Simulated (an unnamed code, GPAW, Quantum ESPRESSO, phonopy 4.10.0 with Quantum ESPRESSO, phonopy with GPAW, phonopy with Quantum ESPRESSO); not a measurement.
**Bi3Os (Pm-3m): frozen phonons in the unit cell**

Wanted: relaxed cell and Γ modes of Bi3Os (Pm-3m), from more than one program.

Method: DFT PBE, plane waves, GBRV ultrasoft pseudopotentials (first level), in Quantum ESPRESSO 7.5.

The structure was built from a prototype and need not be the compound's stable phase.

## (1) Starting point

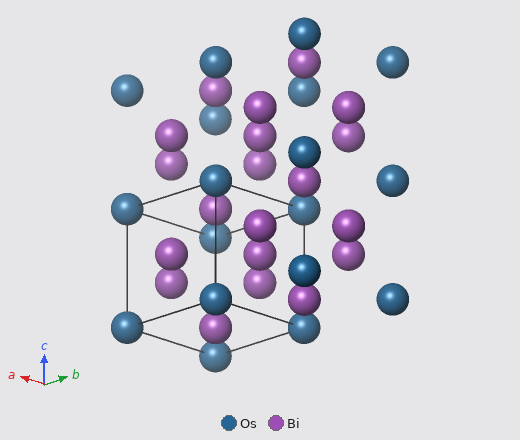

The cell as given, from a free direction (osmium blue, bismuth purple). 1×2×2 cells are drawn. Some periodic images of atoms are drawn too.

Structure file:

```cif
data_structure
_symmetry_space_group_name_H-M 'Pm-3m'
_symmetry_Int_Tables_number 221
_cell_length_a 4.6848
_cell_length_b 4.6848
_cell_length_c 4.6848
_cell_angle_alpha 90.000
_cell_angle_beta 90.000
_cell_angle_gamma 90.000
_cell_volume 102.82
loop_
_atom_site_label
_atom_site_type_symbol
_atom_site_symmetry_multiplicity
_atom_site_Wyckoff_symbol
_atom_site_fract_x
_atom_site_fract_y
_atom_site_fract_z
_atom_site_occupancy
Os1 Os 1 a 0.00000 0.00000 0.00000 1
Bi1 Bi 3 c 0.00000 0.50000 0.50000 1
```

## (2) A probe with smearing

A cheap run with smearing and empty bands tells whether the crystal has a gap, which sets the smearing width and the k meshes later on.

This step: DFT PBE, scalar-relativistic, plane waves, PAW; PAW set soft_1 (unnamed code).

input.yaml

```yaml
crystal:
  lattice:
    - [4.68475519, 0.0, 0.0]
    - [0.0, 4.68475519, 0.0]
    - [0.0, 0.0, 4.68475519]
  atoms:
    - { symbol: Os, position: [0.0, 0.0, 0.0] }
    - { symbol: Bi, position: [0.0, 0.5, 0.5] }
    - { symbol: Bi, position: [0.5, 0.0, 0.5] }
    - { symbol: Bi, position: [0.5, 0.5, 0.0] }
kpoints:
  mp_grid: { grid: [4, 4, 4] }
hamiltonian:
  xc: pbe
  pseudopotentials: { kind: paw, paw: { folder: soft_1 } }
scf:
  occupations: { method: gaussian, width: 0.1 }
output:
  forces: true
  stress: true
  eigenvalues: true
```

Run with:

```
$ dft run input.yaml --threads 4 --pin off --max-ram 9216MiB --backend cpu --events-out ev --progress --plain --runs-dir out
```

Numbers of over 12 decimals in the logs are rounded to 6 here.

What it wrote:

```text
Engine: dft, aarch64-unknown-linux-gnu
Pseudopotentials: kind: paw
Pseudopotential: Os, paw, valence charge 16, recommended cutoff 420 eV (normal), soft_1/Os.paw
Pseudopotential: Bi, paw, valence charge 15, recommended cutoff 420 eV (normal), soft_1/Bi.paw
Functional definition: PBE
  parameter kappa = 0.804
  parameter beta = 0.066725
  exchange = pbe_x(kappa = kappa, mu = beta*pi^2/3)
  correlation = pbe_c(beta = beta)
Crystal: 4 atoms, lattice volume = 102.816 Å³
Basis set: ecut = 420 eV, 2007 PW (Γ), exchange–correlation on 64×64×64 points (8 copies of the dense FFT grid, shifted against one another)
Bands: 37, of which v1, the nominal top of the filled ones, is band 31 counted from 1 (30 counted from 0)
Symmetry: 48 space group operations
Space group: Pm-3m (ITA 221), of the structure as read, at distance tolerance 4.7e-5 Å
k-points: 10 of 64
[...]
Σ components = -48580.073701   (vs F -48580.073701, Δ=0.00e0)
--- Forces (eV/Å), atoms counted from 1 ---
  atom   1  Os    -0.00000000     0.00000000     0.00000000
  atom   2  Bi     0.00000000     0.00000000     0.00000000
  atom   3  Bi     0.00000000    -0.00000000    -0.00000000
  atom   4  Bi     0.00000000    -0.00000000     0.00000000
  max |Σ_I F_I| component: 6.52e-29 eV/Å
--- Stress (GPa, compression-positive) ---
       -1.168077       0.000000       0.000000
        0.000000      -1.168077       0.000000
       -0.000000       0.000000      -1.168077
  P = ⅓ Tr σ = -1.1681 GPa (-11.681 kbar)
--- Band table (eV; the first three rows and the last of 10) ---
  k-point 0: bands = [... 27 lower, 13.3448, 13.3448, 13.4755, 13.4755, 15.3041, 15.3041, 15.3041, 17.3162, ... 2 higher]
  k-point 1: bands = [... 27 lower, 13.0224, 13.3533, 13.5627, 14.6194, 15.2992, 15.2992, 15.8032, 16.3406, ... 2 higher]
  k-point 2: bands = [... 27 lower, 12.9820, 13.3619, 13.7093, 13.7379, 14.4059, 14.4059, 16.8478, 18.1456, ... 2 higher]
  k-point 9: bands = [... 27 lower, 13.7770, 13.7770, 13.9783, 13.9783, 13.9783, 18.7612, 18.7612, 19.2296, ... 2 higher]
[key lines of the parts left out:]
SCF converged after 7 iterations
Free energy (F): -48580.073701 eV
Fermi energy:    14.015201 eV
```

Wall time 0.59 s (4 threads of Arm Neoverse V2, shared host); peak memory 0.37 GiB; 1.9 s of CPU time.

Numbers from this step:

| Quantity | Value |
| --- | --- |
| pressure | -1.168 GPa |
| volume per atom | 25.70 Å³ |
| gap on the k-mesh | 0 eV |

No gap opens on this mesh, so smearing is kept; the start stands at -1.2 GPa.

## (3) Relaxing the cell, Quantum ESPRESSO PBE

A level has its own equilibrium cell, which is sought here; levels that aren't relaxed below take the first one's cell. Plane waves with GBRV ultrasoft potentials: the basis doesn't move with the atoms and converges with the cutoff.

This step: DFT PBE, plane waves, GBRV ultrasoft pseudopotentials (Quantum ESPRESSO 7.5).

relax.py

```python
import os
import numpy as np
from ase.io import read, write
from ase.calculators.espresso import Espresso, EspressoProfile
from ase.constraints import FixSymmetry
from ase.optimize import BFGS
from ase.filters import FrechetCellFilter

def calculator(label):
    return Espresso(profile=EspressoProfile(command='mpirun -n 4 pw.x -nk 4', pseudo_dir=os.path.abspath('pseudo')), directory=label,
                    pseudopotentials={'Os': 'Os.upf', 'Bi': 'Bi.upf'}, kpts=(10, 10, 10),
                    input_data=dict(ecutwfc=54.0, ecutrho=324.0, occupations='smearing', smearing='fd', degauss=0.00735, conv_thr=1e-10,
                                    mixing_beta=0.7, electron_maxstep=200, tprnfor=True, tstress=True, disk_io='none'))

atoms = read('POSCAR')
atoms.set_constraint(FixSymmetry(atoms, symprec=1e-3))
atoms.calc = calculator('relax')
opt = BFGS(FrechetCellFilter(atoms), trajectory='relax.traj')
if not opt.run(fmax=0.002, steps=80):
    raise RuntimeError('relaxation not converged')
print('cell', atoms.cell.cellpar().round(4), 'volume per atom', round(atoms.get_volume() / len(atoms), 4))
```

POSCAR

```
Os Bi
 1.0000000000000000
     4.6847551899999997    0.0000000000000000    0.0000000000000000
     0.0000000000000000    4.6847551899999997    0.0000000000000000
     0.0000000000000000    0.0000000000000000    4.6847551899999997
 Os  Bi 
   1   3
Direct
  0.0000000000000000  0.0000000000000000  0.0000000000000000
  0.0000000000000000  0.5000000000000000  0.5000000000000000
  0.5000000000000000  0.0000000000000000  0.5000000000000000
  0.5000000000000000  0.5000000000000000  0.0000000000000000
```

Run with:

```
$ python relax.py
```

What it wrote:

```text
[clock times left out]
Step          Energy          fmax
BFGS:    0   -10260.472940        0.109930
BFGS:    1   -10260.473344        0.094974
BFGS:    2   -10260.474171        0.001427
cell [ 4.6713  4.6713  4.6713 90.     90.     90.    ] volume per atom 25.4824
```

The steps of the relaxation:

```
step  energy less that of the first step (eV)  volume (Å³)
   1                                   0.0000       102.82
   2                                  -0.0004       102.69
   3                                  -0.0012       101.93
```

```
conventional cell, symmetrised  before  after  change
                         a (Å)   4.685  4.671  -0.3 %
                         b (Å)   4.685  4.671  -0.3 %
                         c (Å)   4.685  4.671  -0.3 %
              volume (Å³/atom)   25.70  25.48  -0.9 %
```

The relaxed structure:

```xyz
4
Lattice="4.6713 0.0000 0.0000 0.0000 4.6713 0.0000 0.0000 0.0000 4.6713" Properties=species:S:1:pos:R:3 pbc="T T T"
Os    0.0000    0.0000    0.0000
Bi    0.0000    2.3356    2.3356
Bi    2.3356    0.0000    2.3356
Bi    2.3356    2.3356    0.0000
```

Numbers from this step:

```
volume per atom : 25.48 Å³
```

The cutoff is raised for this step, since the stress converges more slowly than the forces and a low one would shrink the cell.

## (4) Forces on displaced atoms, Quantum ESPRESSO PBE (own cell)

At the zone centre all cells move alike, so single atoms of the unit cell are moved, by 0.03 Å along the few directions that symmetry leaves unlike.

forces.py

```python
import os
import numpy as np
from ase.io import read, write
from ase.calculators.espresso import Espresso, EspressoProfile
from glob import glob

def calculator(label):
    return Espresso(profile=EspressoProfile(command='mpirun -n 4 pw.x -nk 4', pseudo_dir=os.path.abspath('pseudo')), directory=label,
                    pseudopotentials={'Os': 'Os.upf', 'Bi': 'Bi.upf'}, kpts=(10, 10, 10),
                    input_data=dict(ecutwfc=40.0, ecutrho=240.0, occupations='smearing', smearing='fd', degauss=0.00735, conv_thr=1e-10,
                                    mixing_beta=0.7, electron_maxstep=200, tprnfor=True, tstress=False, disk_io='none'))

forces = []
for name in sorted(glob('POSCAR-*')):
    atoms = read(name, format='vasp')
    atoms.calc = calculator(name.replace('POSCAR', 'disp'))
    forces.append(atoms.get_forces())
    print(name, 'energy', round(atoms.get_potential_energy(), 6), 'eV  largest force', round(float(abs(forces[-1]).max()), 5), 'eV/A', flush=True)
np.save('forces.npy', np.array(forces))
```

POSCAR

```
Os Bi
 1.0000000000000000
     4.6712560000000005    0.0000000000000000    0.0000000000000000
     0.0000000000000000    4.6712560000000005    0.0000000000000000
     0.0000000000000000    0.0000000000000000    4.6712560000000005
 Os  Bi 
   1   3
Direct
  0.0000000000000000  0.0000000000000000  0.0000000000000000
  0.0000000000000000  0.5000000000000000  0.5000000000000000
  0.5000000000000000  0.0000000000000000  0.5000000000000000
  0.5000000000000000  0.5000000000000000  0.0000000000000000
```

displace.py

```python
import phonopy
from phonopy.interface.calculator import read_crystal_structure, write_supercells_with_displacements

cell, info = read_crystal_structure('POSCAR', interface_mode='vasp')
ph = phonopy.Phonopy(cell, supercell_matrix=[1, 1, 1], primitive_matrix='P')
ph.generate_displacements(distance=0.03)
write_supercells_with_displacements('vasp', ph.supercell, ph.supercells_with_displacements)
ph.save('phonopy_disp.yaml')
print(len(ph.supercells_with_displacements), 'displaced supercells of', len(ph.supercell), 'atoms')
```

Run with:

```
$ python displace.py
$ python forces.py
```

What it wrote:

```text
POSCAR-001 energy -10260.412133 eV  largest force 0.08246 eV/A
POSCAR-002 energy -10260.409279 eV  largest force 0.13458 eV/A
```

The largest force components lie between 0.082 and 0.13 eV/Å. The forces are taken at 40 Ry, well under the cutoff of the relaxation, so they carry a larger basis error.

## (5) From forces to phonons, Quantum ESPRESSO PBE (own cell)

Forces over shifts give the constants, symmetry fills in the rest, and the drift of the forces is removed so that the acoustic modes vanish at Γ.

phonons.py

```python
import numpy as np
import phonopy

ph = phonopy.load('phonopy_disp.yaml', produce_fc=False, is_nac=False)
f = np.load('forces.npy')
ph.forces = f - f.mean(axis=1, keepdims=True)
ph.produce_force_constants()
ph.symmetrize_force_constants()
ph.run_qpoints([[0, 0, 0]])
print('THz', np.round(ph.qpoints.frequencies[0], 3))
ph.set_irreps([0, 0, 0], degeneracy_tolerance=0.05)
ph.show_irreps()
```

Run with:

```
$ python phonons.py
```

What it wrote:

```text
THz [-2.166 -2.166 -2.166 -0.64  -0.64  -0.64  -0.     0.     0.     3.309
  3.309  3.309]

-------------------------------
  Irreducible representations
-------------------------------
q-point: [0. 0. 0.]
Point group: m-3m
Point group at q-point: m-3m

Original rotation matrices:

     1         2         3         4         5         6
 --------  --------  --------  --------  --------  --------
  1  0  0  -1  0  0   0 -1  0   0  1  0  -1  0  0   1  0  0
  0  1  0   0 -1  0   1  0  0  -1  0  0   0 -1  0   0  1  0
  0  0  1   0  0 -1   0  0  1   0  0 -1   0  0  1   0  0 -1

     7         8         9        10        11        12
 --------  --------  --------  --------  --------  --------
  0  1  0   0 -1  0   1  0  0  -1  0  0   0 -1  0   0  1  0
 -1  0  0   1  0  0   0 -1  0   0  1  0  -1  0  0   1  0  0
  0  0  1   0  0 -1   0  0 -1   0  0  1   0  0 -1   0  0  1

    13        14        15        16        17        18
 --------  --------  --------  --------  --------  --------
 -1  0  0   1  0  0   0  1  0   0 -1  0   0  0  1   0  0 -1
  0  1  0   0 -1  0   1  0  0  -1  0  0   1  0  0  -1  0  0
  0  0 -1   0  0  1   0  0 -1   0  0  1   0  1  0   0 -1  0

    19        20        21        22        23        24
 --------  --------  --------  --------  --------  --------
  0  0  1   0  0 -1   0  0  1   0  0 -1   0  0  1   0  0 -1
  0 -1  0   0  1  0  -1  0  0   1  0  0   0  1  0   0 -1  0
  1  0  0  -1  0  0   0 -1  0   0  1  0  -1  0  0   1  0  0

    25        26        27        28        29        30
 --------  --------  --------  --------  --------  --------
  0  0 -1   0  0  1   0  0 -1   0  0  1   0  0 -1   0  0  1
  1  0  0  -1  0  0   0 -1  0   0  1  0  -1  0  0   1  0  0
  0 -1  0   0  1  0  -1  0  0   1  0  0   0  1  0   0 -1  0

    31        32        33        34        35        36
 --------  --------  --------  --------  --------  --------
  0  0 -1   0  0  1   0  1  0   0 -1  0   1  0  0  -1  0  0
[...]
37        38        39        40        41        42
 --------  --------  --------  --------  --------  --------
[...]
43        44        45        46        47        48
 --------  --------  --------  --------  --------  --------
[...]
Transformation matrix:

 1.000  0.000  0.000
 0.000  1.000  0.000
 0.000  0.000  1.000

Rotation matrices after transformation matrix:

     E         i        C4        S4       C4^2       sgh
 --------  --------  --------  --------  --------  --------
[...]
C4        S4       C4^2       sgh       C2        sgd
 --------  --------  --------  --------  --------  --------
[...]
C4^2       sgh       C2        sgd       C3        S6
 --------  --------  --------  --------  --------  --------
[...]
C2        sgd       C3        S6        C4        S4
 --------  --------  --------  --------  --------  --------
[...]
C3        S6        C2        sgd       C3        S6
 --------  --------  --------  --------  --------  --------
[...]
C4        S4        C3        S6        C4        S4
 --------  --------  --------  --------  --------  --------
[...]
0  1  0   0 -1  0   0  0  1   0  0 -1   0  0  1   0  0 -1
  1  0  0  -1  0  0   1  0  0  -1  0  0   0 -1  0   0  1  0

    C3        S6        C2        sgd       C3        S6
 --------  --------  --------  --------  --------  --------
  0 -1  0   0  1  0  -1  0  0   1  0  0   0 -1  0   0  1  0
  0  0  1   0  0 -1   0  0  1   0  0 -1   0  0 -1   0  0  1
 -1  0  0   1  0  0   0  1  0   0 -1  0   1  0  0  -1  0  0

    C2        sgd       C3        S6        C4        S4
 --------  --------  --------  --------  --------  --------
 -1  0  0   1  0  0   0  1  0   0 -1  0   1  0  0  -1  0  0
  0  0 -1   0  0  1   0  0 -1   0  0  1   0  0 -1   0  0  1
  0 -1  0   0  1  0  -1  0  0   1  0  0   0  1  0   0 -1  0

Character table:

  1 (  -2.166): T1u
    ( 3,   0.0) ( 3, 180.0) ( 1,   0.0) ( 1, 180.0) ( 1, 180.0) ( 1,   0.0)
    ( 1,   0.0) ( 1, 180.0) ( 1, 180.0) ( 1,   0.0) ( 1, 180.0) ( 1,   0.0)
    ( 1, 180.0) ( 1,   0.0) ( 1, 180.0) ( 1,   0.0) ( 0,   0.0) ( 0,   0.0)
    ( 1, 180.0) ( 1,   0.0) ( 0,   0.0) ( 0,   0.0) ( 1,   0.0) ( 1, 180.0)
    ( 0,   0.0) ( 0,   0.0) ( 1, 180.0) ( 1,   0.0) ( 0,   0.0) ( 0,   0.0)
    ( 1,   0.0) ( 1, 180.0) ( 0,   0.0) ( 0,   0.0) ( 1,   0.0) ( 1, 180.0)
    ( 0,   0.0) ( 0,   0.0) ( 1, 180.0) ( 1,   0.0) ( 0,   0.0) ( 0,   0.0)
    ( 1, 180.0) ( 1,   0.0) ( 0,   0.0) ( 0,   0.0) ( 1,   0.0) ( 1, 180.0)

  4 (  -0.640): T2u
    ( 3,   0.0) ( 3, 180.0) ( 1, 180.0) ( 1,   0.0) ( 1, 180.0) ( 1,   0.0)
    ( 1, 180.0) ( 1,   0.0) ( 1, 180.0) ( 1,   0.0) ( 1,   0.0) ( 1, 180.0)
    ( 1, 180.0) ( 1,   0.0) ( 1,   0.0) ( 1, 180.0) ( 0,   0.0) ( 0,   0.0)
    ( 1,   0.0) ( 1, 180.0) ( 0,   0.0) ( 0,   0.0) ( 1, 180.0) ( 1,   0.0)
    ( 0,   0.0) ( 0,   0.0) ( 1,   0.0) ( 1, 180.0) ( 0,   0.0) ( 0,   0.0)
    ( 1, 180.0) ( 1,   0.0) ( 0,   0.0) ( 0,   0.0) ( 1, 180.0) ( 1,   0.0)
    ( 0,   0.0) ( 0,   0.0) ( 1,   0.0) ( 1, 180.0) ( 0,   0.0) ( 0,   0.0)
    ( 1,   0.0) ( 1, 180.0) ( 0,   0.0) ( 0,   0.0) ( 1, 180.0) ( 1,   0.0)

  7 (  -0.000): T1u
[...]
10 (   3.309): T1u
    ( 3,   0.0) ( 3, 180.0) ( 1,   0.0) ( 1, 180.0) ( 1, 180.0) ( 1,   0.0)
    ( 1,   0.0) ( 1, 180.0) ( 1, 180.0) ( 1,   0.0) ( 1, 180.0) ( 1,   0.0)
    ( 1, 180.0) ( 1,   0.0) ( 1, 180.0) ( 1,   0.0) ( 0,   0.0) ( 0,   0.0)
    ( 1, 180.0) ( 1,   0.0) ( 0,   0.0) ( 0,   0.0) ( 1,   0.0) ( 1, 180.0)
    ( 0,   0.0) ( 0,   0.0) ( 1, 180.0) ( 1,   0.0) ( 0,   0.0) ( 0,   0.0)
    ( 1,   0.0) ( 1, 180.0) ( 0,   0.0) ( 0,   0.0) ( 1,   0.0) ( 1, 180.0)
    ( 0,   0.0) ( 0,   0.0) ( 1, 180.0) ( 1,   0.0) ( 0,   0.0) ( 0,   0.0)
    ( 1, 180.0) ( 1,   0.0) ( 0,   0.0) ( 0,   0.0) ( 1,   0.0) ( 1, 180.0)
```

Worked out from the results:

| Quantity | Value |
| --- | --- |
| highest optical zone-centre mode (no LO-TO term) | 110.4 cm⁻¹ |
| lowest optical zone-centre mode | -72.27 cm⁻¹ |

No LO-TO term; unit eigenvectors of the mass-weighted matrix. Modes at Γ, with each element's share of the kinetic energy (negative means imaginary):

```
mode  frequency (cm⁻¹)  symmetry  Os %  Bi %
   1             -72.3       T1u    76    24
   2             -72.3       T1u    76    24
   3             -72.3       T1u    76    24
   4             -21.3       T2u     0   100
   5             -21.3       T2u     0   100
   6             -21.3       T2u     0   100
   7               0.0       T1u    23    77
   8               0.0       T1u    23    77
   9               0.0       T1u    23    77
  10             110.4       T1u     0   100
  11             110.4       T1u     0   100
  12             110.4       T1u     0   100
```

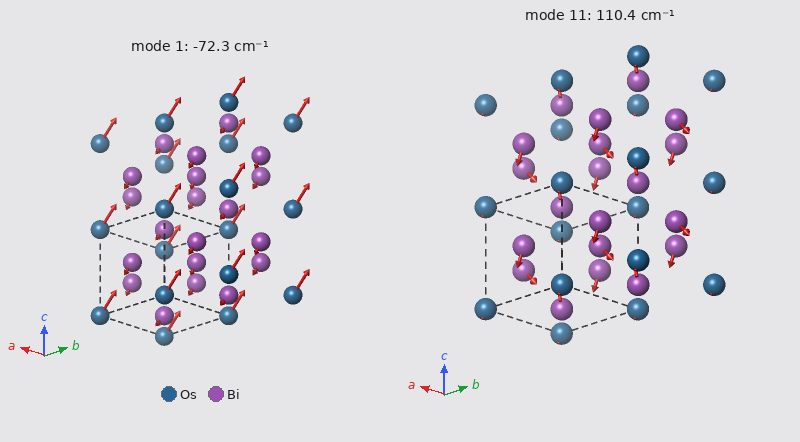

Displacement patterns of modes 1 and 11 at Γ; arrows are exaggerated. 1×2×2 cells are drawn. Some periodic images of atoms are drawn too.

The lowest optical mode at Γ is imaginary, 72i cm⁻¹.

## (6) Relaxing the cell, GPAW PBE

A level has its own equilibrium cell, which is sought here; levels that aren't relaxed below take the first one's cell. Plane waves don't move with the atoms and converge with the cutoff; the PAW setups add fixed atomic parts.

This step: DFT PBE, scalar-relativistic, plane waves, GPAW PAW setups (GPAW 26.7.0).

relax.py

```python
import os
import numpy as np
from ase.io import read, write
from gpaw import GPAW, PW, FermiDirac
from ase.constraints import FixSymmetry
from ase.optimize import BFGS
from ase.filters import FrechetCellFilter

def calculator(label):
    return GPAW(mode=PW(650), xc='PBE', kpts={'size': (10, 10, 10), 'gamma': True}, occupations=FermiDirac(0.1),
                convergence={'forces': 1e-4, 'density': 1e-7}, maxiter=200, txt=label + '.txt')

atoms = read('POSCAR')
atoms.set_constraint(FixSymmetry(atoms, symprec=1e-3))
atoms.calc = calculator('relax')
opt = BFGS(FrechetCellFilter(atoms), trajectory='relax.traj')
if not opt.run(fmax=0.002, steps=80):
    raise RuntimeError('relaxation not converged')
print('cell', atoms.cell.cellpar().round(4), 'volume per atom', round(atoms.get_volume() / len(atoms), 4))
```

POSCAR is that of step 4.

Run with:

```
$ mpirun -n 4 gpaw python relax.py
```

What it wrote:

```text
[clock times left out]
Step          Energy          fmax
BFGS:    0      -21.506595        0.011019
BFGS:    1      -21.506596        0.009501
BFGS:    2      -21.506596        0.000031
cell [ 4.6699  4.6699  4.6699 90.     90.     90.    ] volume per atom 25.4606
cell [ 4.6699  4.6699  4.6699 90.     90.     90.    ] volume per atom 25.4606
cell [ 4.6699  4.6699  4.6699 90.     90.     90.    ] volume per atom 25.4606
cell [ 4.6699  4.6699  4.6699 90.     90.     90.    ] volume per atom 25.4606
```

Little changed from the start: no atom moved by 0.005 Å and no cell edge by 0.1 %.

Worked out from the results:

| Item | Value |
| --- | --- |
| volume per atom | 25.46 Å³ |

Its volume is 0.1 % below that of the first level. The cutoff is raised for this step, since the stress converges more slowly than the forces and a low one would shrink the cell.

## (7) Forces on displaced atoms, GPAW PBE (own cell)

forces.py

```python
import os
import numpy as np
from ase.io import read, write
from gpaw import GPAW, PW, FermiDirac
from glob import glob
from ase.parallel import parprint, world

def calculator(label):
    return GPAW(mode=PW(500), xc='PBE', kpts={'size': (10, 10, 10), 'gamma': True}, occupations=FermiDirac(0.1),
                convergence={'forces': 1e-4, 'density': 1e-7}, maxiter=200, txt=label + '.txt')

forces = []
for name in sorted(glob('POSCAR-*')):
    atoms = read(name, format='vasp')
    atoms.calc = calculator(name.replace('POSCAR', 'disp'))
    forces.append(atoms.get_forces())
    parprint(name, 'energy', round(atoms.get_potential_energy(), 6), 'eV  largest force', round(float(abs(forces[-1]).max()), 5), 'eV/A', flush=True)
if world.rank == 0:
    np.save('forces.npy', np.array(forces))
```

POSCAR

```
Os Bi
 1.0000000000000000
     4.6699219999999997    0.0000000000000000    0.0000000000000000
     0.0000000000000000    4.6699219999999997    0.0000000000000000
     0.0000000000000000    0.0000000000000000    4.6699219999999997
 Os  Bi 
   1   3
Direct
  0.0000000000000000  0.0000000000000000  0.0000000000000000
  0.0000000000000000  0.5000000000000000  0.5000000000000000
  0.5000000000000000  0.0000000000000000  0.5000000000000000
  0.5000000000000000  0.5000000000000000  0.0000000000000000
```

displace.py is that of step 4.

Run with:

```
$ python displace.py
$ mpirun -n 4 gpaw python forces.py
```

What it wrote:

```text
POSCAR-001 energy -21.435352 eV  largest force 0.0865 eV/A
POSCAR-002 energy -21.432455 eV  largest force 0.13456 eV/A
```

Numbers from this step:

```yaml
net_force_left_over_by_displaced_cell: 1.10e-4, 3.00e-5 eV/Å
```

The largest force components lie between 0.086 and 0.13 eV/Å.

(Continued in part 2 of 2.)

[Host names and launcher messages were left out of these logs when they were recorded.]

[Logs are printed without paths, hosts, clocks, repeated set-up lines and the standing remarks that a program may print on its own settings, such as how far it seeks lower states.]

[Hosts, paths, dates, database ids (printed as entryN), source tags and the programs' standing remarks are cut or masked in the printed files.]
